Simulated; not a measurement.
## TaH2OF5: molecular dynamics (part 1 of 3)

TaH2OF5, computed with RKS PBE-D4/def2-SVP.

It belongs to a series of runs on one base structure; here: dynamics from the highest image of the converged band. Figures and captions count atoms from 1; the log counts them from 0 in places.

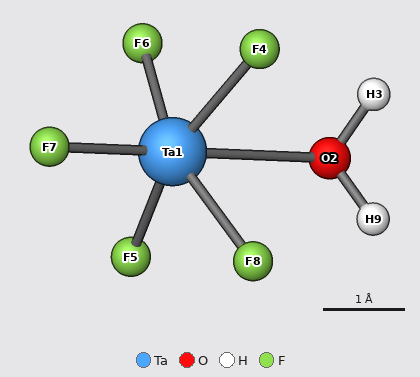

Figure 1. The structure as given in the input (ball-and-stick view, seen at a tilt; atoms are numbered from 1 in the order of the input). Sticks mark near contacts.

Input
```yaml
crystal:
  periodic: [false, false, false]
  atoms:
    - { symbol: Ta, position_ang: [-0.150323, -0.501553, 0.161936] }
    - { symbol: O, position_ang: [2.111816, -0.011108, 0.237239] }
    - { symbol: H, position_ang: [2.325669, 0.525796, 1.027274] }
    - { symbol: F, position_ang: [0.074456, -0.010569, 1.994877] }
    - { symbol: F, position_ang: [0.278462, -0.861049, -1.648248] }
    - { symbol: F, position_ang: [-0.213329, 1.348033, -0.244446] }
    - { symbol: F, position_ang: [-1.966021, -0.94375, 0.175035] }
    - { symbol: F, position_ang: [0.633061, -2.187589, 0.602834] }
    - { symbol: H, position_ang: [2.616007, -0.844013, 0.343097] }
basis:
  gaussian: { orbitals: def2-SVP }
hamiltonian:
  xc: pbe
  dispersion: d4
md:
  timestep: 0.5
  n_steps: 200
  ensemble: nve
  temperature: 100.0
  initial_velocities: maxwell_boltzmann
  seed: 6154
```

Launch command:
```bash
dft run input.yaml --threads 4 --pin off --max-ram 5120MiB --backend cpu --events-out ev --progress --plain --runs-dir out
```

Output
```
Engine: dft, aarch64-unknown-linux-gnu
Functional definition: PBE
  parameter kappa = 0.804
  parameter beta = 0.06672455060314922
  exchange = pbe_x(kappa = kappa, mu = beta*pi^2/3)
  correlation = pbe_c(beta = beta)
1303 factors; their error is unknown
mean field evaluation 1: about -17187.7512 eV, gradient 8.7e1 eV
mean field evaluation 2: about -17080.0962 eV, gradient 2.7e2 eV
mean field evaluation 4: about -17199.5018 eV, gradient 1.8e1 eV
mean field evaluation 8: about -17200.0194 eV, gradient 2.3e-1 eV
mean field evaluation 16: about -17199.9490 eV, gradient 1.7e-3 eV
mean field -17199.94900324 eV, -632.0864673250 hartree, gradient 1.2e-5 eV, S^2 0.000000; 0 other end points of the search recorded, 0 dependent functions left out
the calculation of the forces begins
reference -17199.94907171 eV, -632.0864698410 hartree; 34, 34 occupied and 92, 92 virtual orbitals, 1303 factors
md step     0: t =     0.00 fs  T =   100.0 K  F+E_penalty+E_count = -17200.10768314 eV  E_kin = 0.090482 eV  conserved = -17200.01720114 eV  (30 SCF iters)
these checks for a lower state are left out or cut short: starts, cluster_reference, orbital_swaps, neighbouring_geometries, increment
1303 factors; their error is unknown
mean field -17199.94652196 eV, -632.0863761397 hartree, gradient 2.1e-5 eV, S^2 0.000000; 0 other end points of the search recorded, 0 dependent functions left out
the calculation of the forces begins
reference -17199.94659042 eV, -632.0863786553 hartree; 34, 34 occupied and 92, 92 virtual orbitals, 1303 factors
md step     1: t =     0.50 fs  T =    97.3 K  F+E_penalty+E_count = -17200.10516840 eV  E_kin = 0.088056 eV  conserved = -17200.01711277 eV  (31 SCF iters)
[... from here on the SCF iterations and repeated set-up lines of each step are left out, up to the last step ...]
md step     2: t =     1.00 fs  T =    90.6 K  F+E_penalty+E_count = -17200.09893933 eV  E_kin = 0.082002 eV  conserved = -17200.01693728 eV  (30 SCF iters)
md step     3: t =     1.50 fs  T =    82.8 K  F+E_penalty+E_count = -17200.09167349 eV  E_kin = 0.074920 eV  conserved = -17200.01675317 eV  (30 SCF iters)
md step     4: t =     2.00 fs  T =    76.9 K  F+E_penalty+E_count = -17200.08622618 eV  E_kin = 0.069596 eV  conserved = -17200.01662996 eV  (31 SCF iters)
md step     5: t =     2.50 fs  T =    75.1 K  F+E_penalty+E_count = -17200.08452606 eV  E_kin = 0.067917 eV  conserved = -17200.01660883 eV  (31 SCF iters)
md step     6: t =     3.00 fs  T =    77.6 K  F+E_penalty+E_count = -17200.08690481 eV  E_kin = 0.070208 eV  conserved = -17200.01669646 eV  (30 SCF iters)
md step     7: t =     3.50 fs  T =    83.0 K  F+E_penalty+E_count = -17200.09198896 eV  E_kin = 0.075125 eV  conserved = -17200.01686395 eV  (30 SCF iters)
md step     8: t =     4.00 fs  T =    88.5 K  F+E_penalty+E_count = -17200.09717209 eV  E_kin = 0.080122 eV  conserved = -17200.01705056 eV  (31 SCF iters)
md step     9: t =     4.50 fs  T =    91.1 K  F+E_penalty+E_count = -17200.09958689 eV  E_kin = 0.082409 eV  conserved = -17200.01717786 eV  (30 SCF iters)
md step    10: t =     5.00 fs  T =    88.6 K  F+E_penalty+E_count = -17200.09733575 eV  E_kin = 0.080158 eV  conserved = -17200.01717799 eV  (30 SCF iters)
md step    11: t =     5.50 fs  T =    81.2 K  F+E_penalty+E_count = -17200.09052086 eV  E_kin = 0.073488 eV  conserved = -17200.01703255 eV  (30 SCF iters)
md step    12: t =     6.00 fs  T =    71.5 K  F+E_penalty+E_count = -17200.08147811 eV  E_kin = 0.064678 eV  conserved = -17200.01680058 eV  (30 SCF iters)
md step    13: t =     6.50 fs  T =    63.2 K  F+E_penalty+E_count = -17200.07382488 eV  E_kin = 0.057222 eV  conserved = -17200.01660334 eV  (30 SCF iters)
md step    14: t =     7.00 fs  T =    59.7 K  F+E_penalty+E_count = -17200.07060100 eV  E_kin = 0.054046 eV  conserved = -17200.01655503 eV  (30 SCF iters)
md step    15: t =     7.50 fs  T =    61.7 K  F+E_penalty+E_count = -17200.07254870 eV  E_kin = 0.055864 eV  conserved = -17200.01668424 eV  (32 SCF iters)
md step    16: t =     8.00 fs  T =    67.2 K  F+E_penalty+E_count = -17200.07768649 eV  E_kin = 0.060774 eV  conserved = -17200.01691249 eV  (31 SCF iters)
md step    17: t =     8.50 fs  T =    72.2 K  F+E_penalty+E_count = -17200.08248154 eV  E_kin = 0.065370 eV  conserved = -17200.01711165 eV  (30 SCF iters)
md step    18: t =     9.00 fs  T =    73.6 K  F+E_penalty+E_count = -17200.08379455 eV  E_kin = 0.066609 eV  conserved = -17200.01718585 eV  (30 SCF iters)
md step    19: t =     9.50 fs  T =    69.9 K  F+E_penalty+E_count = -17200.08037796 eV  E_kin = 0.063263 eV  conserved = -17200.01711529 eV  (31 SCF iters)
md step    20: t =    10.00 fs  T =    62.2 K  F+E_penalty+E_count = -17200.07323110 eV  E_kin = 0.056284 eV  conserved = -17200.01694729 eV  (30 SCF iters)
md step    21: t =    10.50 fs  T =    53.2 K  F+E_penalty+E_count = -17200.06490757 eV  E_kin = 0.048148 eV  conserved = -17200.01675912 eV  (30 SCF iters)
md step    22: t =    11.00 fs  T =    46.1 K  F+E_penalty+E_count = -17200.05832008 eV  E_kin = 0.041697 eV  conserved = -17200.01662325 eV  (32 SCF iters)
md step    23: t =    11.50 fs  T =    43.1 K  F+E_penalty+E_count = -17200.05559275 eV  E_kin = 0.039007 eV  conserved = -17200.01658587 eV  (31 SCF iters)
md step    24: t =    12.00 fs  T =    44.9 K  F+E_penalty+E_count = -17200.05731213 eV  E_kin = 0.040653 eV  conserved = -17200.01665905 eV  (31 SCF iters)
md step    25: t =    12.50 fs  T =    50.3 K  F+E_penalty+E_count = -17200.06233090 eV  E_kin = 0.045512 eV  conserved = -17200.01681899 eV  (31 SCF iters)
md step    26: t =    13.00 fs  T =    56.5 K  F+E_penalty+E_count = -17200.06815764 eV  E_kin = 0.051149 eV  conserved = -17200.01700863 eV  (30 SCF iters)
md step    27: t =    13.50 fs  T =    60.5 K  F+E_penalty+E_count = -17200.07187100 eV  E_kin = 0.054720 eV  conserved = -17200.01715057 eV  (30 SCF iters)
md step    28: t =    14.00 fs  T =    59.9 K  F+E_penalty+E_count = -17200.07134122 eV  E_kin = 0.054169 eV  conserved = -17200.01717262 eV  (30 SCF iters)
md step    29: t =    14.50 fs  T =    54.5 K  F+E_penalty+E_count = -17200.06632924 eV  E_kin = 0.049282 eV  conserved = -17200.01704719 eV  (30 SCF iters)
md step    30: t =    15.00 fs  T =    46.5 K  F+E_penalty+E_count = -17200.05886473 eV  E_kin = 0.042042 eV  conserved = -17200.01682272 eV  (31 SCF iters)
md step    31: t =    15.50 fs  T =    39.6 K  F+E_penalty+E_count = -17200.05245599 eV  E_kin = 0.035841 eV  conserved = -17200.01661524 eV  (30 SCF iters)
md step    32: t =    16.00 fs  T =    37.3 K  F+E_penalty+E_count = -17200.05030529 eV  E_kin = 0.033761 eV  conserved = -17200.01654441 eV  (31 SCF iters)
md step    33: t =    16.50 fs  T =    40.7 K  F+E_penalty+E_count = -17200.05350001 eV  E_kin = 0.036847 eV  conserved = -17200.01665296 eV  (31 SCF iters)
md step    34: t =    17.00 fs  T =    48.1 K  F+E_penalty+E_count = -17200.06037298 eV  E_kin = 0.043498 eV  conserved = -17200.01687534 eV  (30 SCF iters)
md step    35: t =    17.50 fs  T =    55.7 K  F+E_penalty+E_count = -17200.06748211 eV  E_kin = 0.050396 eV  conserved = -17200.01708653 eV  (30 SCF iters)
md step    36: t =    18.00 fs  T =    60.0 K  F+E_penalty+E_count = -17200.07150844 eV  E_kin = 0.054326 eV  conserved = -17200.01718292 eV  (30 SCF iters)
md step    37: t =    18.50 fs  T =    59.4 K  F+E_penalty+E_count = -17200.07086233 eV  E_kin = 0.053728 eV  conserved = -17200.01713392 eV  (30 SCF iters)
md step    38: t =    19.00 fs  T =    54.4 K  F+E_penalty+E_count = -17200.06620414 eV  E_kin = 0.049225 eV  conserved = -17200.01697874 eV  (30 SCF iters)
md step    39: t =    19.50 fs  T =    47.6 K  F+E_penalty+E_count = -17200.05988009 eV  E_kin = 0.043088 eV  conserved = -17200.01679195 eV  (30 SCF iters)
md step    40: t =    20.00 fs  T =    42.1 K  F+E_penalty+E_count = -17200.05477524 eV  E_kin = 0.038128 eV  conserved = -17200.01664759 eV  (31 SCF iters)
md step    41: t =    20.50 fs  T =    40.4 K  F+E_penalty+E_count = -17200.05314330 eV  E_kin = 0.036547 eV  conserved = -17200.01659599 eV  (30 SCF iters)
md step    42: t =    21.00 fs  T =    43.3 K  F+E_penalty+E_count = -17200.05579224 eV  E_kin = 0.039138 eV  conserved = -17200.01665457 eV  (30 SCF iters)
md step    43: t =    21.50 fs  T =    49.7 K  F+E_penalty+E_count = -17200.06180291 eV  E_kin = 0.044998 eV  conserved = -17200.01680480 eV  (31 SCF iters)
md step    44: t =    22.00 fs  T =    57.3 K  F+E_penalty+E_count = -17200.06883230 eV  E_kin = 0.051838 eV  conserved = -17200.01699422 eV  (31 SCF iters)
md step    45: t =    22.50 fs  T =    62.8 K  F+E_penalty+E_count = -17200.07395555 eV  E_kin = 0.056808 eV  conserved = -17200.01714761 eV  (31 SCF iters)
md step    46: t =    23.00 fs  T =    63.7 K  F+E_penalty+E_count = -17200.07485680 eV  E_kin = 0.057666 eV  conserved = -17200.01719035 eV  (31 SCF iters)
md step    47: t =    23.50 fs  T =    59.6 K  F+E_penalty+E_count = -17200.07097156 eV  E_kin = 0.053885 eV  conserved = -17200.01708660 eV  (31 SCF iters)
md step    48: t =    24.00 fs  T =    52.1 K  F+E_penalty+E_count = -17200.06399653 eV  E_kin = 0.047123 eV  conserved = -17200.01687314 eV  (30 SCF iters)
md step    49: t =    24.50 fs  T =    44.9 K  F+E_penalty+E_count = -17200.05727773 eV  E_kin = 0.040620 eV  conserved = -17200.01665742 eV  (30 SCF iters)
md step    50: t =    25.00 fs  T =    41.5 K  F+E_penalty+E_count = -17200.05414745 eV  E_kin = 0.037585 eV  conserved = -17200.01656205 eV  (30 SCF iters)
md step    51: t =    25.50 fs  T =    43.6 K  F+E_penalty+E_count = -17200.05607105 eV  E_kin = 0.039428 eV  conserved = -17200.01664331 eV  (31 SCF iters)
md step    52: t =    26.00 fs  T =    49.7 K  F+E_penalty+E_count = -17200.06180183 eV  E_kin = 0.044950 eV  conserved = -17200.01685138 eV  (30 SCF iters)
md step    53: t =    26.50 fs  T =    56.4 K  F+E_penalty+E_count = -17200.06812563 eV  E_kin = 0.051058 eV  conserved = -17200.01706738 eV  (30 SCF iters)
md step    54: t =    27.00 fs  T =    60.2 K  F+E_penalty+E_count = -17200.07165710 eV  E_kin = 0.054474 eV  conserved = -17200.01718274 eV  (31 SCF iters)
md step    55: t =    27.50 fs  T =    59.0 K  F+E_penalty+E_count = -17200.07051991 eV  E_kin = 0.053365 eV  conserved = -17200.01715518 eV  (30 SCF iters)
md step    56: t =    28.00 fs  T =    53.1 K  F+E_penalty+E_count = -17200.06504259 eV  E_kin = 0.048029 eV  conserved = -17200.01701371 eV  (30 SCF iters)
md step    57: t =    28.50 fs  T =    44.8 K  F+E_penalty+E_count = -17200.05735396 eV  E_kin = 0.040526 eV  conserved = -17200.01682825 eV  (30 SCF iters)
md step    58: t =    29.00 fs  T =    37.2 K  F+E_penalty+E_count = -17200.05031478 eV  E_kin = 0.033642 eV  conserved = -17200.01667310 eV  (30 SCF iters)
md step    59: t =    29.50 fs  T =    32.9 K  F+E_penalty+E_count = -17200.04634355 eV  E_kin = 0.029741 eV  conserved = -17200.01660292 eV  (31 SCF iters)
md step    60: t =    30.00 fs  T =    33.0 K  F+E_penalty+E_count = -17200.04653871 eV  E_kin = 0.029898 eV  conserved = -17200.01664085 eV  (31 SCF iters)
md step    61: t =    30.50 fs  T =    37.1 K  F+E_penalty+E_count = -17200.05030564 eV  E_kin = 0.033531 eV  conserved = -17200.01677472 eV  (31 SCF iters)
md step    62: t =    31.00 fs  T =    42.7 K  F+E_penalty+E_count = -17200.05555726 eV  E_kin = 0.038600 eV  conserved = -17200.01695769 eV  (31 SCF iters)
md step    63: t =    31.50 fs  T =    46.8 K  F+E_penalty+E_count = -17200.05946341 eV  E_kin = 0.042345 eV  conserved = -17200.01711834 eV  (31 SCF iters)
md step    64: t =    32.00 fs  T =    46.9 K  F+E_penalty+E_count = -17200.05958609 eV  E_kin = 0.042405 eV  conserved = -17200.01718105 eV  (31 SCF iters)
md step    65: t =    32.50 fs  T =    41.9 K  F+E_penalty+E_count = -17200.05504548 eV  E_kin = 0.037944 eV  conserved = -17200.01710189 eV  (31 SCF iters)
md step    66: t =    33.00 fs  T =    33.4 K  F+E_penalty+E_count = -17200.04716008 eV  E_kin = 0.030256 eV  conserved = -17200.01690397 eV  (30 SCF iters)
md step    67: t =    33.50 fs  T =    24.7 K  F+E_penalty+E_count = -17200.03904285 eV  E_kin = 0.022359 eV  conserved = -17200.01668344 eV  (31 SCF iters)
md step    68: t =    34.00 fs  T =    19.4 K  F+E_penalty+E_count = -17200.03410929 eV  E_kin = 0.017547 eV  conserved = -17200.01656208 eV  (32 SCF iters)
md step    69: t =    34.50 fs  T =    19.5 K  F+E_penalty+E_count = -17200.03422666 eV  E_kin = 0.017617 eV  conserved = -17200.01660992 eV  (31 SCF iters)
md step    70: t =    35.00 fs  T =    24.2 K  F+E_penalty+E_count = -17200.03866221 eV  E_kin = 0.021866 eV  conserved = -17200.01679610 eV  (32 SCF iters)
md step    71: t =    35.50 fs  T =    30.4 K  F+E_penalty+E_count = -17200.04454296 eV  E_kin = 0.027530 eV  conserved = -17200.01701281 eV  (31 SCF iters)
md step    72: t =    36.00 fs  T =    34.6 K  F+E_penalty+E_count = -17200.04848273 eV  E_kin = 0.031334 eV  conserved = -17200.01714833 eV  (30 SCF iters)
md step    73: t =    36.50 fs  T =    34.4 K  F+E_penalty+E_count = -17200.04830285 eV  E_kin = 0.031155 eV  conserved = -17200.01714780 eV  (30 SCF iters)
md step    74: t =    37.00 fs  T =    29.7 K  F+E_penalty+E_count = -17200.04391491 eV  E_kin = 0.026888 eV  conserved = -17200.01702731 eV  (30 SCF iters)
md step    75: t =    37.50 fs  T =    22.4 K  F+E_penalty+E_count = -17200.03711662 eV  E_kin = 0.020267 eV  conserved = -17200.01684942 eV  (31 SCF iters)
md step    76: t =    38.00 fs  T =    15.4 K  F+E_penalty+E_count = -17200.03064331 eV  E_kin = 0.013956 eV  conserved = -17200.01668759 eV  (31 SCF iters)
md step    77: t =    38.50 fs  T =    11.5 K  F+E_penalty+E_count = -17200.02701241 eV  E_kin = 0.010412 eV  conserved = -17200.01660036 eV  (31 SCF iters)
md step    78: t =    39.00 fs  T =    12.1 K  F+E_penalty+E_count = -17200.02758785 eV  E_kin = 0.010971 eV  conserved = -17200.01661711 eV  (31 SCF iters)
md step    79: t =    39.50 fs  T =    17.0 K  F+E_penalty+E_count = -17200.03210658 eV  E_kin = 0.015374 eV  conserved = -17200.01673279 eV  (31 SCF iters)
md step    80: t =    40.00 fs  T =    24.2 K  F+E_penalty+E_count = -17200.03876251 eV  E_kin = 0.021854 eV  conserved = -17200.01690804 eV  (31 SCF iters)
md step    81: t =    40.50 fs  T =    30.7 K  F+E_penalty+E_count = -17200.04484134 eV  E_kin = 0.027765 eV  conserved = -17200.01707623 eV  (31 SCF iters)
md step    82: t =    41.00 fs  T =    33.8 K  F+E_penalty+E_count = -17200.04777871 eV  E_kin = 0.030616 eV  conserved = -17200.01716222 eV  (31 SCF iters)
md step    83: t =    41.50 fs  T =    32.3 K  F+E_penalty+E_count = -17200.04632614 eV  E_kin = 0.029211 eV  conserved = -17200.01711486 eV  (31 SCF iters)
md step    84: t =    42.00 fs  T =    26.9 K  F+E_penalty+E_count = -17200.04130962 eV  E_kin = 0.024367 eV  conserved = -17200.01694293 eV  (31 SCF iters)
md step    85: t =    42.50 fs  T =    20.7 K  F+E_penalty+E_count = -17200.03544912 eV  E_kin = 0.018722 eV  conserved = -17200.01672751 eV  (30 SCF iters)
md step    86: t =    43.00 fs  T =    17.1 K  F+E_penalty+E_count = -17200.03209149 eV  E_kin = 0.015506 eV  conserved = -17200.01658546 eV  (31 SCF iters)
md step    87: t =    43.50 fs  T =    18.6 K  F+E_penalty+E_count = -17200.03342654 eV  E_kin = 0.016828 eV  conserved = -17200.01659831 eV  (31 SCF iters)
md step    88: t =    44.00 fs  T =    24.9 K  F+E_penalty+E_count = -17200.03925893 eV  E_kin = 0.022502 eV  conserved = -17200.01675670 eV  (31 SCF iters)
md step    89: t =    44.50 fs  T =    33.4 K  F+E_penalty+E_count = -17200.04714506 eV  E_kin = 0.030176 eV  conserved = -17200.01696914 eV  (32 SCF iters)
md step    90: t =    45.00 fs  T =    40.5 K  F+E_penalty+E_count = -17200.05377160 eV  E_kin = 0.036647 eV  conserved = -17200.01712488 eV  (30 SCF iters)
md step    91: t =    45.50 fs  T =    43.7 K  F+E_penalty+E_count = -17200.05665603 eV  E_kin = 0.039499 eV  conserved = -17200.01715657 eV  (30 SCF iters)
```

Time and hardware: the PBE-D4/def2-SVP dynamics run behind this (9 atoms in its input) needed 5.2 min of wall time on 4 threads of Arm Neoverse V1, with a peak memory of 0.18 GiB. The host was shared, so the time is rough. The program was a development build.
